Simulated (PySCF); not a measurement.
# C₂FeN₂: ligand-field states

Aim: compute the ligand-field states of C₂FeN₂.

Computed with PySCF 2.14.0 and routines of our own; the level stands in each step. Atoms count from 0.

## 1. The system as given

5 atoms, charge 0, states of the metal's open shell are computed; geometry from: model geometry, bond lengths from ionic radii.

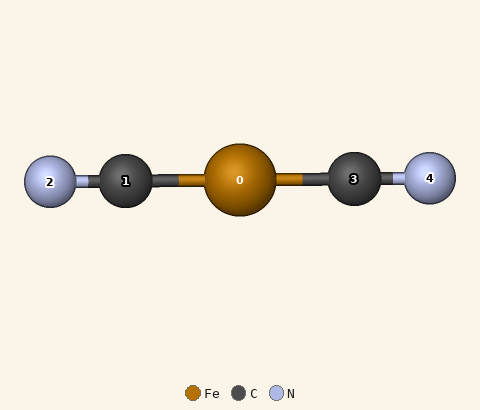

The starting geometry (iron orange, carbon dark grey, nitrogen light blue); sticks join atoms by distance alone.

## 2. Ligand-field states: state-averaged CASSCF

The job: settings as JSON, then the geometry in Å.

```
{"job": {"kind": "lf", "basis": {"metal": "x2c-TZVPall", "ligand": "x2c-SVPall"}, "nevpt": true}, "charge": 0, "metal": "Fe", "open_shell": "d6"}
Fe     0.000000     0.000000     0.000000
C      0.000000     0.000000     1.770000
N      0.000000     0.000000     2.935000
C      0.000000     0.000000    -1.770000
N      0.000000     0.000000    -2.935000
```

Method: state-averaged CASSCF of the metal d shell, SC-NEVPT2 on the averaged canonical orbitals, state-interaction spin-orbit coupling.

Launch:

```console
OMP_NUM_THREADS=1 python lf_run.py task.json out
```

The driver reads the jobs from task.json and runs them one after another.

Log:

```text
basis functions 104, electrons 52, active (6e, 5o)
stage 1: DIIS on the effective Fock matrix, level shift 0.30
cycle   1  E = -1449.4065740807  dE = -1.449e+03  max|g| = 2.463e+00
cycle   2  E = -1452.9770295975  dE = -3.570e+00  max|g| = 1.828e+00
cycle   3  E = -1452.6237910618  dE =  3.532e-01  max|g| = 2.744e+00
cycle   4  E = -1455.1045766677  dE = -2.481e+00  max|g| = 5.683e-01
cycle   5  E = -1455.6240903079  dE = -5.195e-01  max|g| = 1.814e-01
cycle   6  E = -1455.6459462612  dE = -2.186e-02  max|g| = 2.309e-01
cycle   7  E = -1455.6322703846  dE =  1.368e-02  max|g| = 2.574e-01
cycle   8  E = -1455.6436269813  dE = -1.136e-02  max|g| = 2.302e-01
cycle   9  E = -1455.6931342067  dE = -4.951e-02  max|g| = 9.027e-02
cycle  10  E = -1455.7032680158  dE = -1.013e-02  max|g| = 8.183e-02
cycle  11  E = -1455.7142109311  dE = -1.094e-02  max|g| = 3.798e-02
cycle  12  E = -1455.6888911100  dE =  2.532e-02  max|g| = 1.489e-01
cycle  13  E = -1455.6194673280  dE =  6.942e-02  max|g| = 2.971e-01
cycle  14  E = -1455.5910371292  dE =  2.843e-02  max|g| = 3.423e-01
cycle  15  E = -1455.3709978582  dE =  2.200e-01  max|g| = 5.643e-01
stage 2: quasi-Newton rotations from the point of smallest gradient
cycle  17  E = -1455.7161205194  dE = -1.910e-03  max|g| = 6.178e-02
cycle  18  E = -1455.7179261557  dE = -1.806e-03  max|g| = 6.190e-03
cycle  19  E = -1455.7179567388  dE = -3.058e-05  max|g| = 1.147e-03
cycle  20  E = -1455.7179587410  dE = -2.002e-06  max|g| = 3.786e-04
cycle  21  E = -1455.7179589470  dE = -2.059e-07  max|g| = 1.857e-04
cycle  22  E = -1455.7179590162  dE = -6.926e-08  max|g| = 2.959e-05
cycle  23  E = -1455.7179590188  dE = -2.598e-09  max|g| = 8.751e-06
converged average energy = -1455.7179590188

 mult deg   label        CASSCF/cm-1   NEVPT2/cm-1
   5   2   5Deltag             0.0           0.0
   5   2   5Pig              795.1        1208.7
   5   1   5Sigmag+         3798.8        3834.3
   3   1   3Sigmag-        17406.7       14870.7
   3   2   3Phig           18376.1       15385.2
   3   2   3Pig            18599.7       16572.3
   3   2   3Deltag         19984.8       18712.4
   3   1   3Sigmag-        23008.9       20149.9
   3   2   3Gammag         21997.8       20656.6
   3   2   3Hg             21152.2       20761.6
   3   2   3Pig            23503.7       20880.9
   3   2   3Pig            24495.9       22046.3
   3   2   3Deltag         25081.3       22482.0
   3   1   3Sigmag-        26017.2       22493.5
   3   2   3Phig           25220.9       23876.9
   3   2   3Deltag         25851.9       24121.4
   3   2   3Phig           26965.7       24665.9
   3   1   3Sigmag+        27853.2       25222.9
   1   1   1Sigmag+        28601.9       25241.6
   1   2   1Gammag         27970.8       25300.9
   3   2   3Pig            28535.3       25698.4
   1   2   1Pig            29444.0       26299.1
   3   2   3Gammag         28102.4       26584.4
   1   2   1Phig           29674.5       27422.3
   1   2   1Deltag         30623.1       28594.4
   3   2   3Pig            32692.4       28648.0
   1   2   1Hg             30201.8       29307.7
   1   2   1Gammag         32150.1       30005.7
   1   2   1Deltag         34251.2       31555.1
   3   2   3Deltag         35115.9       31688.8
   1   1   1Sigmag+        34257.2       31772.0
   3   1   3Sigmag+        35310.1       31772.3
   1   2   1Pig            38037.2       31885.8
   1   2   1Pig            34265.8       32090.3
   1   2   1Phig           35762.8       33213.7
   1   2   1Ig             34817.9       34141.8
   1   2   1Deltag         41800.4       35161.1
   1   1   1Sigmag+        39089.8       35400.6
   1   1   1Sigmag+        43481.9       37672.2
   1   1   1Sigmag-        45294.0       39086.8
   3   1   3Sigmag-        50250.4       40585.1
   1   2   1Pig            46896.7       41067.9
   1   2   1Phig           48174.6       42054.8
   1   2   1Deltag         47858.1       42374.5
   3   2   3Pig            54494.7       46422.8
   3   2   3Deltag         56079.5       48429.6
   3   2   3Pig            57549.8       49722.5
   3   1   3Sigmag-        57469.7       49893.8
   3   2   3Phig           58090.5       51696.1
   1   2   1Deltag         61861.3       53665.9
   1   2   1Phig           61972.6       54742.7
   1   2   1Pig            63657.5       54987.8
   1   1   1Sigmag+        65332.6       55721.8
   1   2   1Gammag         63838.3       56477.5
   1   2   1Deltag         81291.5       68544.9
   1   1   1Sigmag+        85245.9       73035.8
   1   2   1Pig            87037.7       76061.4
   1   1   1Sigmag+       110405.1       95055.3

spin-orbit levels / cm-1
      0.00  x2  5Deltag 1.00
    173.11  x2  5Deltag 0.97
    356.58  x1  5Deltag 0.96 5Pig 0.04
    356.59  x1  5Deltag 0.96 5Pig 0.04
    552.16  x2  5Deltag 0.95 5Pig 0.05
    761.37  x1  5Deltag 0.95 5Pig 0.04
    764.32  x1  5Deltag 0.96 5Pig 0.04
   1455.82  x2  5Pig 0.97
   1548.21  x2  5Pig 0.95 5Deltag 0.04
   1632.30  x2  5Pig 0.94 5Deltag 0.05
   1686.00  x1  5Pig 0.93 5Deltag 0.04
   1753.84  x1  5Pig 0.96 5Deltag 0.04
   1795.14  x2  5Pig 0.99
   4260.21  x2  5Sigmag+ 0.99
   4280.30  x2  5Sigmag+ 0.98
   4286.86  x1  5Sigmag+ 0.98
  15163.90  x1  3Sigmag- 0.96 3Pig 0.03
  15240.24  x2  3Sigmag- 0.97
  15320.15  x2  3Phig 0.99
  15802.13  x2  3Phig 1.00
  16249.79  x2  3Phig 1.00
  16789.40  x2  3Pig 0.99
  16988.23  x2  3Pig 0.96
  17156.92  x1  3Pig 1.00
  17209.18  x1  3Pig 0.96 3Sigmag- 0.03
  18834.60  x2  3Deltag 0.99
  19115.67  x2  3Deltag 0.99
  19368.79  x2  3Deltag 0.98
  20376.33  x1  3Sigmag- 0.87 3Pig 0.12
  20416.70  x2  3Sigmag- 0.87 3Pig 0.11
```

Run time: 8.5 s. Hardware: 1 thread of Arm Neoverse V1, shared host; peak memory 0.25 GiB.

From this job:

```csv
quantity,value
spin-orbit constant ζ,383 cm⁻¹
```

Powder susceptibility:

```csv
T (K),χT (cm³ K/mol),μ(eff)
2,4.525,6.02
5,4.553,6.03
10,4.599,6.06
20,4.691,6.12
30,4.783,6.18
50,4.949,6.29
75,5.095,6.38
100,5.174,6.43
150,5.217,6.46
200,5.184,6.44
250,5.121,6.40
300,5.048,6.35
```

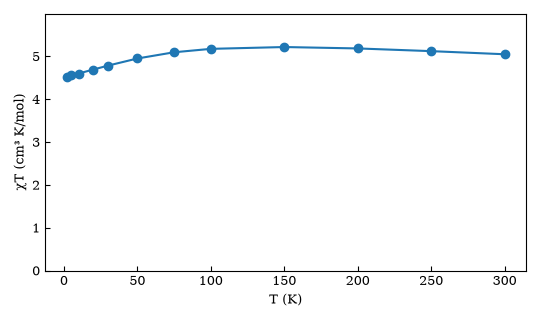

χT against temperature.

## 3. Ligand-field states: state-averaged CASSCF (bond angle at 170°)

The job: settings as JSON, then the geometry in Å.

```
{"job": {"kind": "lf", "basis": {"metal": "x2c-TZVPall", "ligand": "x2c-SVPall"}, "nevpt": true, "reuse": true}, "charge": 0, "metal": "Fe", "open_shell": "d6"}
Fe     0.000000     0.000000     0.000000
C      0.154266     0.000000     1.763265
N      0.255802     0.000000     2.923831
C      0.154266     0.000000    -1.763265
N      0.255802     0.000000    -2.923831
```

Level: state-averaged CASSCF of the metal d shell, SC-NEVPT2 on the averaged canonical orbitals, state-interaction spin-orbit coupling.

Log:

```text
basis functions 104, electrons 52, active (6e, 5o)
start from the orbitals of the previous structure
stage 1: DIIS on the effective Fock matrix, level shift 0.30
cycle   1  E = -1452.7154350083  dE = -1.453e+03  max|g| = 2.600e+00
cycle   2  E = -1455.4321076132  dE = -2.717e+00  max|g| = 6.832e-01
cycle   3  E = -1455.6558893663  dE = -2.238e-01  max|g| = 2.819e-01
cycle   4  E = -1455.5407292566  dE =  1.152e-01  max|g| = 2.996e-01
cycle   5  E = -1455.4553570675  dE =  8.537e-02  max|g| = 4.297e-01
cycle   6  E = -1455.4049679074  dE =  5.039e-02  max|g| = 4.362e-01
cycle   7  E = -1455.3447756338  dE =  6.019e-02  max|g| = 4.885e-01
cycle   8  E = -1455.3525659334  dE = -7.790e-03  max|g| = 4.433e-01
cycle   9  E = -1455.3672752890  dE = -1.471e-02  max|g| = 4.387e-01
cycle  10  E = -1455.4138664670  dE = -4.659e-02  max|g| = 3.979e-01
cycle  11  E = -1455.5314461256  dE = -1.176e-01  max|g| = 2.783e-01
cycle  12  E = -1455.6781821581  dE = -1.467e-01  max|g| = 1.354e-01
cycle  13  E = -1455.5418724729  dE =  1.363e-01  max|g| = 3.432e-01
cycle  14  E = -1455.4456280641  dE =  9.624e-02  max|g| = 4.248e-01
cycle  15  E = -1455.3565182216  dE =  8.911e-02  max|g| = 4.840e-01
stage 2: quasi-Newton rotations from the point of smallest gradient
cycle  17  E = -1455.7090817388  dE = -3.090e-02  max|g| = 1.050e-01
cycle  18  E = -1455.7114342384  dE = -2.352e-03  max|g| = 9.820e-02
cycle  19  E = -1455.7170261116  dE = -5.592e-03  max|g| = 7.936e-03
cycle  20  E = -1455.7171534733  dE = -1.274e-04  max|g| = 5.616e-03
cycle  21  E = -1455.7172020259  dE = -4.855e-05  max|g| = 3.450e-03
cycle  22  E = -1455.7172157342  dE = -1.371e-05  max|g| = 1.151e-03
cycle  23  E = -1455.7172199217  dE = -4.187e-06  max|g| = 5.455e-04
cycle  24  E = -1455.7172204140  dE = -4.924e-07  max|g| = 1.949e-04
cycle  25  E = -1455.7172204895  dE = -7.551e-08  max|g| = 6.947e-05
cycle  26  E = -1455.7172204997  dE = -1.015e-08  max|g| = 2.473e-05
cycle  27  E = -1455.7172205012  dE = -1.507e-09  max|g| = 1.108e-05
cycle  28  E = -1455.7172205014  dE = -1.744e-10  max|g| = 2.427e-06
converged average energy = -1455.7172205014

 mult deg   label        CASSCF/cm-1   NEVPT2/cm-1
   5   1   5A1                 0.0           0.0
   5   1   5B2                -0.1           0.5
   5   1   5A2               798.4        1201.6
   5   1   5B1              1038.8        1572.1
   5   1   5A1              3747.4        3798.2
   3   1   3B2             17660.5       15304.8
   3   1   3B1             18511.4       15667.8
   3   1   3A2             18500.8       15709.2
   3   1   3A2             18716.6       16701.3
   3   1   3B1             18820.7       16885.8
   3   1   3B2             20000.9       18721.4
   3   1   3A1             20002.2       18722.5
   3   1   3B2             22942.4       20071.9
   3   1   3B2             21940.1       20598.8
   3   1   3A1             21940.2       20599.0
   3   1   3A2             23505.7       20843.0
   3   2   3H              21273.2       20938.3
   3   1   3B1             23673.0       21140.8
   3   1   3A2             24468.5       22023.6
   3   1   3B1             24530.4       22087.8
   3   1   3A1             25044.4       22437.3
   3   1   3B2             25051.5       22449.8
   3   1   3B2             25991.3       23099.2
   3   1   3B2             25917.1       23680.9
   3   2   3H              25159.5       23774.1
   3   1   3A1             25928.2       24247.2
   3   2   3G              26947.4       24715.6
   3   1   3A1             27784.3       25175.8
   1   1   1A1             28792.8       25582.9
   3   1   3A2             28393.2       25603.2
   3   1   3B1             28398.6       25620.1
   1   2   1I              28247.8       25780.4
   1   1   1B1             29487.1       26465.0
   3   1   3A1             28025.3       26507.4
   3   1   3B2             28025.3       26507.6
   1   1   1A2             29553.5       26566.1
   1   1   1A2             29782.0       27601.3
   1   1   1B1             29776.7       27620.7
   1   1   1B2             30616.2       28592.4
   1   1   1A1             30616.4       28593.0
   3   1   3A2             32714.9       28678.3
   3   1   3B1             32821.7       28857.7
   1   1   1A2             30353.9       29482.8
   1   1   1B1             30353.9       29482.9
   1   2   1G              32089.0       29926.4
   1   1   1A1             34106.8       31500.1
   1   1   1B2             34229.5       31578.1
   3   1   3A1             35087.9       31660.9
   3   1   3B2             35107.0       31710.2
   3   1   3A1             35233.5       31721.3
   1   1   1A1             34339.8       31875.1
   1   1   1A2             34145.0       31900.6
   1   1   1B1             38152.6       32045.3
   1   1   1A2             38122.2       32061.5
   1   1   1B1             34255.4       32097.7
   1   2   1G              35593.1       33064.9
   1   1   1A1             34712.3       34035.6
   1   1   1B2             34712.3       34035.7
   1   1   1A1             41731.7       35125.4
   1   1   1B2             41760.8       35167.2

spin-orbit levels / cm-1
      0.00  x2  5A1 0.50 5B2 0.50
    176.51  x1  5A1 0.49 5B2 0.49
    176.55  x1  5A1 0.49 5B2 0.49
    361.86  x1  5A1 0.96
    362.30  x1  5B2 0.96
    551.39  x1  5B2 0.47 5A1 0.47 5A2 0.05
    565.22  x1  5B2 0.49 5A1 0.48
    766.19  x1  5B2 0.48 5A1 0.48
    768.53  x1  5B2 0.48 5A1 0.48
   1547.68  x1  5A2 0.86 5B1 0.12
   1548.90  x1  5A2 0.85 5B1 0.13
   1596.61  x1  5A2 0.91 5A1 0.04 5B1 0.03
   1615.41  x1  5A2 0.89 5B1 0.06 5B2 0.04
   1629.13  x1  5A2 0.93 5B2 0.03
   1970.35  x1  5B1 0.94
   1973.74  x1  5B1 0.92
   2028.55  x1  5B1 0.91 5A2 0.07
   2047.42  x1  5B1 0.85 5A2 0.14
   2056.88  x1  5B1 0.87 5A2 0.12
   4224.82  x1  5A1 0.99
   4225.01  x1  5A1 0.99
   4246.38  x1  5A1 0.98
   4250.50  x1  5A1 0.98
   4256.26  x1  5A1 0.97
  15578.91  x1  3B2 0.92 3A2 0.04
  15647.76  x1  3B1 0.52 3A2 0.47
  15648.00  x1  3B2 0.92 3A2 0.05
  15648.46  x1  3B1 0.54 3A2 0.44
  15660.36  x1  3B2 0.94
  16093.05  x1  3B1 0.97
```

Wall time 5.4 s (1 thread of Arm Neoverse V1, shared host); peak memory 0.25 GiB.

Warnings kept with the result: spin Hamiltonian not valid, low-lying orbital states.

From this job:

```csv
quantity,value
spin-orbit constant ζ,383 cm⁻¹
```

Powder susceptibility:

```csv
T (K),χT (cm³ K/mol),μ(eff)
2,4.524,6.01
20,4.685,6.12
100,5.159,6.42
300,5.026,6.34
```

## 4. Ligand-field states: state-averaged CASSCF (bond angle at 160°)

The job: settings as JSON, then the geometry in Å.

```
{"job": {"kind": "lf", "basis": {"metal": "x2c-TZVPall", "ligand": "x2c-SVPall"}, "nevpt": true, "reuse": true}, "charge": 0, "metal": "Fe", "open_shell": "d6"}
Fe     0.000000     0.000000     0.000000
C      0.307357     0.000000     1.743110
N      0.509657     0.000000     2.890411
C      0.307357     0.000000    -1.743110
N      0.509657     0.000000    -2.890411
```

Level: state-averaged CASSCF of the metal d shell, SC-NEVPT2 on the averaged canonical orbitals, state-interaction spin-orbit coupling.

Log:

```text
basis functions 104, electrons 52, active (6e, 5o)
start from the orbitals of the previous structure
stage 1: DIIS on the effective Fock matrix, level shift 0.30
cycle   1  E = -1452.7115406918  dE = -1.453e+03  max|g| = 2.682e+00
cycle   2  E = -1455.4123824180  dE = -2.701e+00  max|g| = 6.132e-01
cycle   3  E = -1455.6558791287  dE = -2.435e-01  max|g| = 2.301e-01
cycle   4  E = -1455.6347693476  dE =  2.111e-02  max|g| = 2.413e-01
cycle   5  E = -1455.6353656835  dE = -5.963e-04  max|g| = 2.352e-01
cycle   6  E = -1455.6683331937  dE = -3.297e-02  max|g| = 1.830e-01
cycle   7  E = -1455.7058272989  dE = -3.749e-02  max|g| = 7.329e-02
cycle   8  E = -1455.6970852200  dE =  8.742e-03  max|g| = 1.261e-01
cycle   9  E = -1455.6845840164  dE =  1.250e-02  max|g| = 1.269e-01
cycle  10  E = -1455.6595804763  dE =  2.500e-02  max|g| = 1.693e-01
cycle  11  E = -1455.5992250381  dE =  6.036e-02  max|g| = 2.365e-01
cycle  12  E = -1455.4939310675  dE =  1.053e-01  max|g| = 4.029e-01
cycle  13  E = -1455.3016163972  dE =  1.923e-01  max|g| = 5.242e-01
cycle  14  E = -1455.0648939795  dE =  2.367e-01  max|g| = 6.324e-01
cycle  15  E = -1454.7526403815  dE =  3.123e-01  max|g| = 8.020e-01
stage 2: quasi-Newton rotations from the point of smallest gradient
cycle  17  E = -1455.7140311003  dE = -8.204e-03  max|g| = 2.891e-02
cycle  18  E = -1455.7146398315  dE = -6.087e-04  max|g| = 2.175e-02
cycle  19  E = -1455.7149680272  dE = -3.282e-04  max|g| = 2.470e-03
cycle  20  E = -1455.7149864323  dE = -1.841e-05  max|g| = 1.680e-03
cycle  21  E = -1455.7149926194  dE = -6.187e-06  max|g| = 9.904e-04
cycle  22  E = -1455.7149937286  dE = -1.109e-06  max|g| = 6.078e-04
cycle  23  E = -1455.7149941588  dE = -4.302e-07  max|g| = 1.780e-04
cycle  24  E = -1455.7149942673  dE = -1.085e-07  max|g| = 9.334e-05
cycle  25  E = -1455.7149942832  dE = -1.585e-08  max|g| = 4.175e-05
cycle  26  E = -1455.7149942865  dE = -3.360e-09  max|g| = 8.421e-06
converged average energy = -1455.7149942865

 mult deg   label        CASSCF/cm-1   NEVPT2/cm-1
   5   1   5B2                 0.0           0.0
   5   1   5A1                 1.2           0.5
   5   1   5A2               811.3        1201.2
   5   1   5B1              1748.0        2621.3
   5   1   5A1              3599.7        3695.2
   3   1   3B1             18802.0       16218.0
   3   1   3A2             18656.4       16258.8
   3   1   3B2             18379.6       16509.5
   3   1   3A2             19209.9       17361.9
   3   1   3B1             19511.2       17956.7
   3   1   3B2             20028.4       18712.6
   3   1   3A1             20050.1       18748.4
   3   1   3B2             22631.0       19674.5
   3   1   3B2             21701.7       20209.8
   3   1   3A1             21713.5       20276.2
   3   1   3A2             23355.9       20480.7
   3   2   3H              21617.3       21379.0
   3   1   3B1             24116.6       21805.9
   3   1   3B1             24387.6       22079.6
   3   1   3A2             24343.1       22107.2
   3   1   3A1             24903.3       22348.9
   3   1   3B2             25022.1       22493.9
   3   1   3B2             25865.3       22721.8
   3   1   3A2             25039.7       23277.6
   3   1   3B1             25090.1       23281.8
   3   1   3A1             26126.5       24415.9
   3   1   3B2             26298.6       24680.5
   3   1   3A2             26995.5       25066.5
   3   1   3B1             27010.4       25099.7
   3   1   3A1             27656.4       25276.3
   3   1   3A2             28084.4       25450.8
   3   1   3B1             28131.5       25570.4
   3   1   3A1             27843.0       26270.0
   3   1   3B2             27830.5       26316.1
   1   1   1A1             29266.4       26371.3
   1   1   1B1             29505.8       26763.5
   1   1   1A2             29651.8       27120.6
   1   2   1I              29054.0       27138.6
   1   1   1A2             30093.1       28026.9
   1   1   1B1             30010.1       28121.9
   1   1   1B2             30580.6       28556.0
   1   1   1A1             30586.7       28566.8
   3   1   3A2             32799.2       28800.7
   1   2   1G              31692.4       29304.7
   3   1   3B1             33229.3       29521.5
   1   2   1I              30928.7       30085.5
   3   1   3A1             34801.7       31260.8
   1   1   1A2             33765.5       31284.7
   1   1   1A1             33819.7       31340.0
   3   1   3B2             35089.5       31760.1
   1   1   1B1             34052.8       31796.3
   3   1   3A1             35242.0       31921.2
   1   1   1B2             34235.6       32249.6
   1   1   1A2             38375.7       32561.9
   1   1   1B1             38527.6       32564.9
   1   1   1A2             35188.7       32746.2
   1   1   1B1             35238.7       32868.4
   1   1   1A1             34665.3       32900.5
   1   1   1A1             34416.1       33319.4
   1   1   1B2             34552.4       33434.2

spin-orbit levels / cm-1
      0.00  x2  5B2 0.50 5A1 0.50
    181.53  x1  5B2 0.49 5A1 0.49
    181.63  x1  5B2 0.49 5A1 0.49
    369.17  x1  5B2 0.97
    369.81  x1  5A1 0.97
    550.79  x1  5A1 0.48 5B2 0.47 5A2 0.05
    581.00  x1  5A1 0.50 5B2 0.49
    771.10  x1  5A1 0.49 5B2 0.48
    772.86  x1  5B2 0.49 5A1 0.49
   1584.18  x1  5A2 0.96
   1591.78  x1  5A2 0.97
   1602.25  x1  5A2 0.94 5A1 0.03
   1633.13  x1  5A2 0.95 5B2 0.03
   1633.38  x1  5A2 0.94 5B2 0.03
   2955.96  x1  5B1 0.92 5A1 0.07
   2956.00  x1  5B1 0.92 5A1 0.07
   3031.15  x1  5B1 0.96
   3031.69  x1  5B1 0.97
   3056.99  x1  5B1 0.98
   4125.23  x1  5A1 0.99
   4131.84  x1  5A1 0.98
   4155.94  x1  5A1 0.96
   4187.75  x1  5A1 0.93 5B1 0.07
   4190.52  x1  5A1 0.93 5B1 0.07
  16273.37  x1  3B1 0.54 3A2 0.43
  16275.99  x1  3B1 0.54 3A2 0.44
  16540.29  x1  3A2 0.76 3B2 0.23
  16566.95  x1  3B1 0.85 3B2 0.14
  16641.59  x1  3B2 0.60 3A2 0.19 3B1 0.16
  16933.96  x1  3B2 0.83 3B1 0.14
```

It took 5.3 s on 1 thread of Arm Neoverse V1, shared host; peak memory 0.24 GiB.

Warnings kept with the result: spin Hamiltonian not valid, low-lying orbital states.

From this job:

```csv
quantity,value
spin-orbit constant ζ,383 cm⁻¹
```

Powder susceptibility:

```csv
T (K),χT (cm³ K/mol),μ(eff)
2,4.521,6.01
20,4.675,6.11
100,5.134,6.41
300,4.987,6.32
```

(Part 1 of 2 ends here.)
